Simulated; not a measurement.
# CoCl2 (R-3m): equation of state

How stiff is CoCl2 (R-3m)? Energies and pressures are computed at volumes on both sides of the relaxed cell and fitted.

Computed with an electronic-structure code (DFT PBE+U (U_eff = 3.3 eV on Co 3d), scalar-relativistic, plane waves, PAW, unless a step's input says otherwise).

The runs add the D3(BJ) dispersion term to the functional named.

## 1. Starting point

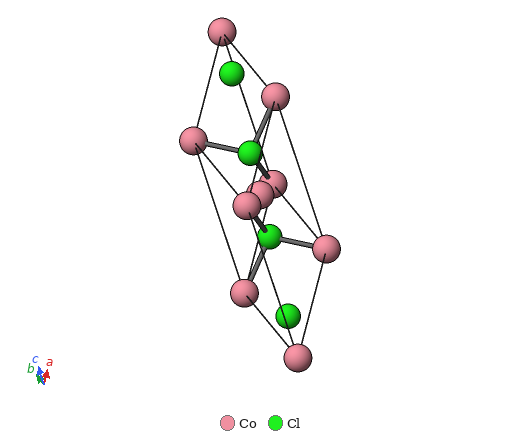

The starting structure, seen slightly off an axis (cobalt pink, chlorine green). Atoms on the faces are drawn again on the opposite ones.

Structure file:

```
CELL_PARAMETERS angstrom
1.78317 -1.02951 11.51102
0.00000 2.05903 11.51102
-1.78317 -1.02951 11.51102
ATOMIC_POSITIONS crystal
Co 0.50000 0.50000 0.50000
Cl 0.37188 0.37188 0.37188
Cl 0.12812 0.12812 0.12812
Co 0.00000 0.00000 0.00000
Cl 0.87188 0.87188 0.87188
Cl 0.62812 0.62812 0.62812
```

This cell comes from an earlier session at PBE+U (U_eff = 3.3 eV on Co 3d): 21.132 Å³/atom at 0.00 GPa, on a 8×8×8 mesh. The large moments point both ways and cancel.

Volume factors to run: 0.980, 1.020, 0.960, 1.040.

## 2. Scaling the volume by 0.980

Input file input.yaml:

```yaml
crystal:
  lattice:
    - [1.7712042207, -1.0226052302, 11.4337635855]
    - [0.0, 2.0452104705, 11.4337635846]
    - [-1.7712042207, -1.0226052302, 11.4337635855]
  atoms:
    - { symbol: Co, position: [0.5, 0.5, -0.5], spin: 2.88 }
    - { symbol: Cl, position: [0.3718755732, 0.3718755732, 0.3718755732] }
    - { symbol: Cl, position: [0.1281244269, 0.1281244269, 0.1281244269] }
    - { symbol: Co, position: [1.0, 1.0, 0.0], spin: -2.88 }
    - { symbol: Cl, position: [0.8718755731, 0.8718755731, 0.8718755731] }
    - { symbol: Cl, position: [0.6281244268, 0.6281244268, 0.6281244268] }
basis:
  ecutwfc: 420
  ecutrho_ratio: 4
kpoints:
  mp_grid: { grid: [8, 8, 8] }
hamiltonian:
  xc: pbe
  hubbard:
    sites:
      - { species: Co, l: d, u_eff: 3.3, starting_ns: start.occupation_matrices }
    ns_hold: { iters: 6 }
  dispersion: d3bj
scf:
  occupations: { method: gaussian, width: 0.05 }
  lower_state_search: "off"
output:
  forces: true
  stress: true
  eigenvalues: true
  populations: true
magnetization:
  spin_polarized: true
relax:
  f_tol: 0.01
  max_steps: 40
  cell: { stress_tol: 0.1, fix: [volume] }
```

start.occupation_matrices holds the open shells' occupation matrices from the neighbouring geometry.

Command:

```console
$ dft run input.yaml --threads 4 --pin off --max-ram 10240MiB --backend cpu --events-out ev --progress --plain --runs-dir out
```

The program printed:

```text
Warning: RAYON_NUM_THREADS=4 ignored (pool sized by the plan → 4); use --threads N
basis.fft_grid_basis auto: the FFT boxes are laid along the combinations [[1, 0, -1], [0, 1, -1], [0, 0, 1]] of the cell's own vectors, 3.542, 3.542 and 11.615 Å long. The dense box has 24×24×80 points. Along the cell's own vectors, as sized, it would have 80×80×80, 11.11 times as many. Of the 12 symmetry operations that the crystal satisfies within crystal.symmetry.tolerance (time reversal apart; of a slab, those that keep its plane) the dense box along the cell's own vectors carries 12, and the one as laid loses 8 of those. basis.fft_grid_basis: typed keeps the cell's own vectors: state it where this run's energies or levels are differenced outside the engine with another run's, or held beside a run that keeps those vectors.
Co: projections on atomic orbitals take those of the free atom [Ne] 3s2 3p6 3d7 4s2, of charge +0.00 (hamiltonian.pseudopotentials.projection_atoms); the dataset's partial waves leave at most 1.4e-6 of an orbital's norm unspanned inside its sphere
Cl: projections on atomic orbitals take those of the free atom [Ne] 3s2 3p5, of charge +0.00 (hamiltonian.pseudopotentials.projection_atoms); the dataset's partial waves leave at most 2.1e-7 of an orbital's norm unspanned inside its sphere
hamiltonian.hubbard.sites[].starting_ns: atoms 0, 3 take their starting occupation matrices from start.occupation_matrices, whose run converged (SHA-256 )
Engine: dft, x86_64-unknown-linux-gnu
Pseudopotentials: kind: paw
Pseudopotential: Co, paw, valence charge 17, recommended cutoff 420 eV (normal), Co.paw
Pseudopotential: Cl, paw, valence charge 7, recommended cutoff 420 eV (normal), Cl.paw
Functional definition: PBE
  parameter kappa = 0.804
  parameter beta = 0.06672455060314922
  exchange = pbe_x(kappa = kappa, mu = beta*pi^2/3)
  correlation = pbe_c(beta = beta)
Crystal: 6 atoms, lattice volume = 124.256 Å³
Basis set: ecut = 420 eV, 2403 PW (Γ), FFT grids on a1−a3, a2−a3, a3, exchange–correlation on 48×48×160 points (8 copies of the dense FFT grid, shifted against one another)
Bands: 41, of which v1, the nominal top of the filled ones, is band 31 counted from 1 (30 counted from 0)
Symmetry: 12 space group operations
Space group: R-3m (ITA 166), of the structure as read, at distance tolerance 5.0e-5 Å
Magnetic group: BNS 166.102 (UNI 1332), of the structure as read, at distance tolerance 5.0e-5 Å
k-points: 65 of 512
Non-local potential: Co, projectors of the file, l = 0: 3, l = 1: 2, l = 2: 3, l = 3: 1
Non-local potential: Cl, projectors of the file, l = 0: 2, l = 1: 2, l = 2: 2
PAW form: soft (Blöchl's): semilocal exchange-correlation on the pseudo side does not see the compensation charge
PAW one-centre angular grid: Co, 590 points (default); XC on 64 Gauss nodes
PAW one-centre angular grid: Cl, 110 points (default); XC on 64 Gauss nodes
Initial density: superposition of atomic densities (chi_scale 0.1, normalization cell, long waves kept (reshape's long-wave potential 0.21 eV rms))
Starting moments: Σ|m| = 5.76 μB on 2 of 6 sites
Starting magnetic order: antiferromagnet; a translation exchanges its spin sublattices: spin-degenerate at every k-point
Initial wavefunctions: pseudopotential atomic-orbital guess
Functional: x = pbe(κ = 0.804, μ = 0.2195149727645171), c = pbe(β = 0.06672455060314922)
WARN: the translation (0.5, 0.5, 0.5) carries every atom to within crystal.symmetry.tolerance of an atom of its element with the starting moment reversed, but both spin channels are solved: site 1 translated lies 1.73e-10 (fractional; 3.43e-9 Å) from site 4 (counted from 0 in this solve's list of atoms, which can differ from the deck's where the deck declares a space group, asks for a supercell or sets defects), and one channel is solved only where every such distance is under 5.68e-14 (fractional). A two-channel solve makes about twice the Hamiltonian applications of a one-channel solve. Where the deck types every atom, coordinates typed digit for digit as the partner's plus the translation, between 0 and 1 (0.2553 and 0.7553), lie under that distance; relaxed ones, or ones converted from Cartesian, may not. crystal.symmetry.spin_inversion_symmetry: false solves both channels without this notice (see the input reference for what else it changes)
SCF iter   1: F=—  HF=-14592.937407 eV  |F-HF|=—  |Δ(HF+E_count)|=         —  Δρ=2.50e-1 (↑2.50e-1 ↓2.50e-1)  dr2=2.14e2  dr2_m=2.22e1  M=-0.000 μB ∫|m|=1.874 μB  β_m=0.30  ethr=3.10e-3  ⟨swp⟩=6.9  Hψ=21623  notcnv=0  defer=44
preconditioner: auto → Kerker (q_TF=auto, 2.430 Å⁻¹)  [metal: Δε(μ)=0.003 eV  Ē_g=11.885 eV  σ=0.050 eV  W_gap=0.04  n_scr=38 (ndim 8)  ℏωp=22.6 eV  f_vac=0.069  D(μ)=10.89/eV (n_scr^D=128)]
spin=Collinear: Kerker preconditioning applied to the charge; magnetization (m = ρ↑ − ρ↓) channel mixes plain (no charge-response kernel on spin).
SCF iter   2: F=—  HF=-14575.730032 eV  |F-HF|=—  |Δ(HF+E_count)|=    1.72e1  Δρ=9.10e-2 (↑9.10e-2 ↓9.10e-2)  dr2=1.10e1  dr2_m=2.88e0  M=0.000 μB ∫|m|=5.991 μB  β_m=1.00  ethr=3.10e-3  ⟨swp⟩=4.0  Hψ=14744  notcnv=0  defer=424
preconditioner: auto → Resta (q_TF=auto, 2.430 Å⁻¹)  ε∞=5.2  [insulator: Δε(μ)=2.326 eV  Ē_g=11.063 eV  σ=0.050 eV  W_gap=1.00  n_scr=38 (ndim 8)  ℏωp=22.6 eV  f_vac=0.044  D(μ)=0.00/eV (n_scr^D=0)  ε∞_Penn≈5.2]
spin=Collinear: Resta preconditioning applied to the charge; magnetization (m = ρ↑ − ρ↓) channel mixes plain (no charge-response kernel on spin).
SCF iter   3: F=—  HF=-14572.870972 eV  |F-HF|=—  |Δ(HF+E_count)|=    2.86e0  Δρ=3.66e-2 (↑3.66e-2 ↓3.66e-2)  dr2=2.61e0  dr2_m=1.27e-2  M=0.000 μB ∫|m|=6.014 μB  β_m=1.00  ethr=3.10e-3  ⟨swp⟩=3.2  Hψ=11826  notcnv=0  defer=486
SCF iter   4: F=—  HF=-14573.142778 eV  |F-HF|=—  |Δ(HF+E_count)|=   2.72e-1  Δρ=1.12e-2 (↑1.12e-2 ↓1.12e-2)  dr2=5.24e-1  dr2_m=1.03e-2  M=0.000 μB ∫|m|=6.007 μB  β_m=0.30  ethr=3.10e-3  ⟨swp⟩=2.9  Hψ=11465  notcnv=0  defer=488
Mixer restart at iter 4: flushing history
spin-set hold released at iteration 4 (site moments contracting): the magnetisation degrees of freedom join the quasi-Newton model from the next iteration; the mixer history was flushed
SCF iter   5: F=—  HF=-14573.360423 eV  |F-HF|=—  |Δ(HF+E_count)|=   2.18e-1  Δρ=7.49e-3 (↑7.49e-3 ↓7.49e-3)  dr2=1.36e-1  dr2_m=1.23e-2  M=0.000 μB ∫|m|=6.020 μB  β_m=0.46  ethr=8.45e-4  ⟨swp⟩=3.0  Hψ=9303  notcnv=0  defer=488
SCF iter   6: F=—  HF=-14573.643732 eV  |F-HF|=—  |Δ(HF+E_count)|=   2.83e-1  Δρ=4.72e-3 (↑4.72e-3 ↓4.72e-3)  dr2=5.87e-2  dr2_m=6.28e-3  M=0.000 μB ∫|m|=6.021 μB  β_m=0.73  ethr=2.19e-4  ⟨swp⟩=2.0  Hψ=11040  notcnv=0  defer=484
SCF iter   7: F=—  HF=-14573.760340 eV  |F-HF|=—  |Δ(HF+E_count)|=   1.17e-1  Δρ=8.39e-4 (↑8.39e-4 ↓8.39e-4)  dr2=3.39e-3  dr2_m=1.30e-4  M=0.000 μB ∫|m|=6.023 μB  β_m=0.73  ethr=9.47e-5  ⟨swp⟩=2.0  Hψ=9693  notcnv=0  defer=484
Mixer restart at iter 7: flushing history
SCF iter   8: F=—  HF=-14573.762277 eV  |F-HF|=—  |Δ(HF+E_count)|=         —  Δρ=4.79e-4 (↑4.79e-4 ↓4.79e-4)  dr2=1.21e-3  dr2_m=1.06e-5  M=0.000 μB ∫|m|=6.022 μB  β_m=0.73  ethr=5.47e-6  ⟨swp⟩=2.0  Hψ=7628  notcnv=0  defer=484
SCF iter   9: F=—  HF=-14573.762744 eV  |F-HF|=—  |Δ(HF+E_count)|=   4.68e-4  Δρ=3.15e-4 (↑3.14e-4 ↓3.15e-4)  dr2=3.99e-4  dr2_m=3.47e-6  M=0.000 μB ∫|m|=6.023 μB  β_m=0.69  ethr=1.95e-6  ⟨swp⟩=2.0  Hψ=7706  notcnv=0  defer=484
SCF iter  10: F=—  HF=-14573.762850 eV  |F-HF|=—  |Δ(HF+E_count)|=   1.06e-4  Δρ=2.49e-4 (↑2.49e-4 ↓2.49e-4)  dr2=2.99e-4  dr2_m=3.27e-6  M=0.000 μB ∫|m|=6.022 μB  β_m=0.68  ethr=6.44e-7  ⟨swp⟩=2.0  Hψ=9088  notcnv=0  defer=484
SCF iter  11: F=—  HF=-14573.762973 eV  |F-HF|=—  |Δ(HF+E_count)|=   1.22e-4  Δρ=8.37e-5 (↑8.36e-5 ↓8.37e-5)  dr2=1.93e-5  dr2_m=6.75e-7  M=0.000 μB ∫|m|=6.023 μB  β_m=0.84  ethr=4.82e-7  ⟨swp⟩=2.0  Hψ=7316  notcnv=0  defer=484
SCF iter  12: F=—  HF=-14573.762989 eV  |F-HF|=—  |Δ(HF+E_count)|=   1.62e-5  Δρ=8.57e-6 (↑8.56e-6 ↓8.57e-6)  dr2=2.95e-7  dr2_m=2.03e-8  M=0.000 μB ∫|m|=6.023 μB  β_m=0.85  ethr=3.11e-8  ⟨swp⟩=2.0  Hψ=7716  notcnv=0  defer=484
iter 13 did not close the SCF: its close was put off until two iterations running show no level that it waits for move by more than its bar (scf_convergence_deferred on its scf_iter line)
SCF iter  13: F=-14573.762990 eV  HF=-14573.762990 eV  |F-HF|=7.43e-8  |Δ(HF+E_count)|=   8.77e-7  Δρ=4.37e-6 (↑4.33e-6 ↓4.37e-6)  dr2=4.26e-8  dr2_m=5.22e-9  M=0.000 μB ∫|m|=6.023 μB  β_m=0.93  ethr=1.61e-10  ⟨swp⟩=11.9  Hψ=27580  notcnv=0
iter 14 did not close the SCF: its close was put off until two iterations running show no level that it waits for move by more than its bar (scf_convergence_deferred on its scf_iter line)
SCF iter  14: F=-14573.762990 eV  HF=-14573.762990 eV  |F-HF|=5.15e-9  |Δ(HF+E_count)|=   1.00e-7  Δρ=2.16e-6 (↑1.95e-6 ↓2.16e-6)  dr2=1.31e-8  dr2_m=7.55e-10  M=0.000 μB ∫|m|=6.023 μB  β_m=0.91  ethr=6.87e-11  ⟨swp⟩=2.9  Hψ=18426  notcnv=0
SCF iter  15: F=-14573.762990 eV  HF=-14573.762990 eV  |F-HF|=4.95e-10  |Δ(HF+E_count)|=   1.81e-9  Δρ=7.67e-7 (↑7.67e-7 ↓7.36e-7)  dr2=1.17e-9  dr2_m=7.97e-11  M=0.000 μB ∫|m|=6.023 μB  ethr=2.11e-11  ⟨swp⟩=2.1  Hψ=14530  notcnv=0
SCF 1 converged in 15 iterations: F = -14573.762990 eV  dr2 = 1.17e-9
relax step   1: F+E_penalty+E_count = -14573.76298979 eV  Δ(F+E_penalty+E_count) = +0.000e0 eV  max|allowed force component| = 1.382e-1 eV/Å  Δτ_max = 0.0000 Å  P = +1.184 GPa  Ω = 124.256 Å³  fix = [volume]  reactions: volume +1.184 GPa  (15 SCF iters, dr2 threshold 1.00e-7 eV, accepted)
[... 22 lines left out ...]
relax step   2: F+E_penalty+E_count = -14573.76831971 eV  Δ(F+E_penalty+E_count) = -5.330e-3 eV  max|allowed force component| = 1.252e-2 eV/Å  Δτ_max = 0.0164 Å  P = +0.580 GPa  Ω = 124.256 Å³  energy of the carried Pulay correction = -5.964e-18 eV  fix = [volume]  reactions: volume +0.580 GPa  (12 SCF iters, dr2 threshold 6.00e-7 eV, accepted)
[... 20 lines left out ...]
relax step   3: F+E_penalty+E_count = -14573.76861136 eV  Δ(F+E_penalty+E_count) = -2.917e-4 eV  max|allowed force component| = 1.639e-3 eV/Å  Δτ_max = 0.0027 Å  P = +0.465 GPa  Ω = 124.256 Å³  energy of the carried Pulay correction = -2.386e-17 eV  fix = [volume]  reactions: volume +0.465 GPa  (13 SCF iters, dr2 threshold 3.73e-8 eV, accepted)
[... 13 lines left out ...]
relax step   4: F+E_penalty+E_count = -14573.76862702 eV  Δ(F+E_penalty+E_count) = -1.566e-5 eV  max|allowed force component| = 1.647e-3 eV/Å  Δτ_max = 0.0000 Å  P = +0.466 GPa  Ω = 124.256 Å³  fix = [volume]  reactions: volume +0.466 GPa  stress off target by 3.54e-2 GPa on what of the cell is left free  SCF on the basis re-selected at this cell (its energy is not comparable with the rows above)  (7 SCF iters)
basis re-selected at this cell: Δ(F+E_penalty+E_count) = -1.566e-5 eV, ΔP = +0.000 GPa vs the last step (what re-selecting the basis moved, of the pressure what is left beyond the Pulay correction that the steps carried, after the strain that the cell walked since its last selection, with what the two solves' SCF thresholds leave and, on support functions, any second-order correction that the steps lacked; it is no measure of the basis error at this ecutwfc). This SCF's stress stands 3.54e-2 GPa from its target on what of the cell is left free (relax.cell.stress_tol is 1.00e-1 GPa) and its largest allowed force component is 1.65e-3 eV/Å (relax.f_tol is 1.00e-2 eV/Å): within both
SCF converged after 7 iterations
Stability not checked: this state was not tested for a lower state beside it, because at the end of the SCF the Hubbard occupations were still held fixed (held_rows; see scf.lower_state_search)
Magnetization: 0.0000 μB (31.0000 up, 31.0000 down)
Absolute magnetization: 6.0168 μB (∫|ρ↑−ρ↓|, with the PAW one-centre terms)
Spin contamination: 3.0061 ħ² per cell (⟨S²⟩ above its minimum at these occupations)
Per-site moments (μB) at R_I (Å): [(2.6145200622299765, 1.009155903991227), (-0.12111404811593034, 1.0091559029181694), (0.12111405418448719, 1.009155903991227), (-2.6145200741728085, 1.0091559029181694), (0.12111405418448665, 1.0091559039912288), (-0.12111404811593238, 1.0091559029181694)]
Free energy (F): -14573.768627 eV
Harris-Foulkes:  -14573.768627 eV  (|F-HF|=0.00e0)
Internal energy: -14573.768627 eV  (E = F + TS)
E sigma→0 (E₀):  -14573.768627 eV
Fermi energy:    5.844062 eV
--- Per-component energies (eV) ---
  E_band       = -997.000841
  E_kinetic    = 1528.125135
  E_local      = -10610.218733  (includes V_loc(G=0)·N_el)
  E_nonlocal   = 1043.617007
  E_hartree    = 4460.693401
  E_xc         = -737.838118
  E_vxc        = -886.764206  (∫ρ·V_xc dr)
  E_hubbard    = 1.100586  (on-site DFT+U / exact-exchange correction)
  E_vhub       = -21.990632  (the Hubbard potential's part of the band-sum identity)
  E_paw        = -5673.854033  (= ΣΔE_a)
  E_vpaw       = -971.156881  (= ΣTr[D̂ρ^β])
  E_aug_tail   = 0.000534  (compensation charges beyond the density's cutoff)
  E_ewald      = -4583.985936
  E_disp       = -1.408470  (pairwise vdW)
  E_smearing   = -0.000000  (= −TS)
  E_closure    = -0.000000  (closes the sum)
  Σ components = -14573.768627   (vs F -14573.768627, Δ=0.00e0)
  E_U(N_0), held occupations = 1.100585075 eV
--- Specified on-site occupations, and those of the state reported ---
  electrons in the specified blocks: 14.6560 specified, 14.6617 found
  site 0 (l=d) ↓: largest change of an orbital's occupation 0.0029; electrons 2.3404 specified, 2.3436 found; spectral distance 0.0022
  site 3 (l=d) ↑: largest change of an orbital's occupation 0.0029; electrons 2.3404 specified, 2.3436 found; spectral distance 0.0022
  site 3 (l=d) ↓: largest change of an orbital's occupation 0.0001; electrons 4.9876 specified, 4.9873 found; spectral distance 0.0001
  site 0 (l=d) ↑: largest change of an orbital's occupation 0.0001; electrons 4.9876 specified, 4.9873 found; spectral distance 0.0001
--- Forces (eV/Å), atoms counted from 1 ---
  atom   1  Co     0.00000000     0.00000000     0.00000000
  atom   2  Cl     0.00000000    -0.00000000    -0.00164698
  atom   3  Cl     0.00000000     0.00000000     0.00164702
  atom   4  Co     0.00000000     0.00000000    -0.00000000
  atom   5  Cl     0.00000000    -0.00000000    -0.00164702
  atom   6  Cl     0.00000000     0.00000000     0.00164698
  max |Σ_I F_I| component: 2.31e-18 eV/Å
--- Stress (GPa, compression-positive) ---
        0.483270       0.000000      -0.000000
        0.000000       0.483270      -0.000000
       -0.000000      -0.000000       0.430108
  P = ⅓ Tr σ = 0.4655 GPa (4.655 kbar)
--- Band table (eV; the first three rows and the last of 130) ---
  k-point 0 ↑: bands = ["-91.4997", "-88.3212", "-55.2378", "-54.5250", "-54.5250", "-51.8213", "-51.5680", "-51.5680", "-10.2590", "-10.0240", "-9.4384", "-9.1604", "-0.6835", "-0.3764", "-0.3764", "0.7641", "1.4245", "1.4245", "1.8280", "2.5440", "2.5440", "2.6910", "2.9662", "2.9662", "3.5734", "3.5734", "3.7551", "3.7551", "4.0380", "4.5669", "4.5669", "7.1614", "7.9364", "7.9364", "9.6064", "10.9659", "11.0267", "11.3678", "14.0712", "14.0712", "14.4941"]
[... 3 lines left out ...]
Occupation matrices written to <dir>
--- Relaxed structure (3 steps of the walk, 3 accepted, 1 SCFs on fresh bases) ---
  F+E_penalty+E_count = -14573.76862702 eV   max|allowed force component| = 1.647e-3 eV/Å   (the final SCF, on the basis selected at the relaxed cell)
  cell:  # Å, volume = 124.2559 Å³
    - [1.7763391146486973, -1.0255698626733998, 11.36775557530275]
    - [1.4419580574638828e-18, 2.0511397353700556, 11.36775557439848]
    - [-1.7763391146486973, -1.0255698626733998, 11.36775557530275]
  atoms:
    - { symbol: Co, position: [0.4999999999999999, 0.5, -0.5] }
    - { symbol: Cl, position: [0.37243147746148514, 0.37243147746148514, 0.37243147746148514] }
    - { symbol: Cl, position: [0.1275685223985609, 0.1275685223985609, 0.1275685223985609] }
    - { symbol: Co, position: [1.0, 1.0, 1.1102230246251565e-16] }
    - { symbol: Cl, position: [0.8724314776014391, 0.8724314776014391, 0.8724314776014391] }
    - { symbol: Cl, position: [0.6275685225385149, 0.6275685225385149, 0.6275685225385149] }
--- Löwdin populations: 6 sites ---
  site symbol       q [e]    m [muB]
     0     Co     15.8995     2.6422
     1     Cl      7.4672    -0.1748
     2     Cl      7.4672     0.1748
     3     Co     15.8995    -2.6422
     4     Cl      7.4672     0.1748
     5     Cl      7.4672    -0.1748
  spilling = 0.005361 (of n_electrons = 62.000000)
```

Run time: 46 s. Hardware: 4 threads of Intel Xeon Platinum 8488C (Sapphire Rapids), shared host; peak memory 0.97 GiB.

Step by step:

| step | energy from step 1 (meV/atom) | largest force component (eV/Å) | pressure (GPa) | volume (Å³/atom) |
| --- | --- | --- | --- | --- |
| 1 | 0.0 | 0.138 | 1.18 | 20.709 |
| 2 | -0.9 | 0.013 | 0.58 | 20.709 |
| 3 | -0.9 | 0.002 | 0.47 | 20.709 |
| 4 | -0.9 | 0.002 | 0.47 | 20.709 |

Step 1 is the start. Step 4 repeats the geometry before it on a plane-wave basis chosen anew for the final cell, which leaves the energy as it was. The run keeps the 12 symmetry operations that it found, so it can't reach a distortion that breaks them.

In short: volume 20.709 Å³/atom, pressure 0.47 GPa, gap on the mesh 2.55 eV, moments in the atoms' spheres Co 2.61, -2.61; Cl -0.12, 0.12 μB.

(Part 1 of 4 ends here.)
